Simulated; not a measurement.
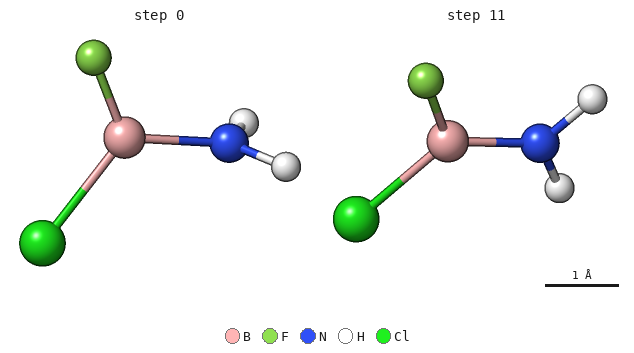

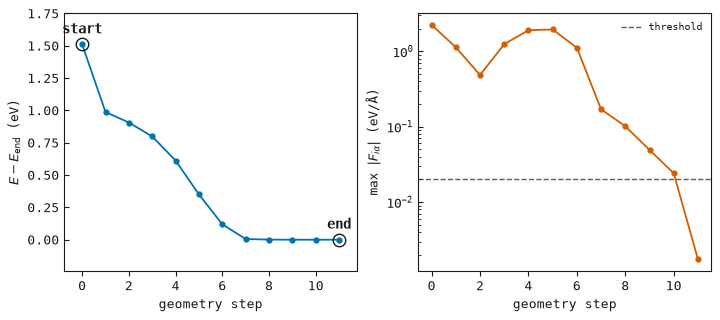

First and last geometry of a relaxation of BNH₂ClF, with the history of the run. Style: ball-and-stick. Shown at a tilt.

The run prepares the start of a later molecular dynamics calculation, from a guessed geometry.

These are results of RKS BHLYP-D4/def2-SVP, not measurements. Settings: no spin polarisation; force threshold 0.02 eV/Å; at most 40 steps.

### Read the history and describe the run.

It converged. After 11 geometry steps the energy has fallen by 1.511 eV. The largest force component goes from 2.3 to 0.0017 eV/Å. The largest move after the best rigid fit is that of an H atom, 0.99 Å. By element the largest moves are H 0.99 Å, F 0.55 Å, Cl 0.54 Å, B 0.10 Å, N 0.09 Å. Among the contacts that change: B–N 1.550 → 1.383 Å, B–Cl 1.860 → 1.768 Å, H–N 1.060 → 1.003 Å. Bond angles that change, for instance: H–N–H 120.0° → 115.3°, B–N–H 120.0° → 123.0°. Among other motions, groups turn about B–N by about 90°.

```csv
step,"E − E(0), eV","largest force component, eV/Å"
0,0.0000,2.2503
1,-0.5229,1.1340
2,-0.6042,0.4857
3,-0.7123,1.2485
4,-0.8987,1.9122
5,-1.1606,1.9567
6,-1.3916,1.1176
7,-1.5054,0.1705
8,-1.5097,0.1016
9,-1.5108,0.0493
10,-1.5108,0.0242
11,-1.5108,0.0017
```

The BHLYP-D4/def2-SVP relaxation behind this (6 atoms in its input) took 28 s of wall time on one thread of Intel Xeon at 2.6 GHz (Ice Lake), with a peak memory of 0.17 GiB. The command was `dft run input.yaml --threads 1 --pin off --max-ram 2048MiB --backend cpu --events-out ev --progress --plain --runs-dir out`. The host was shared, so the time is rough. The program was a development build.
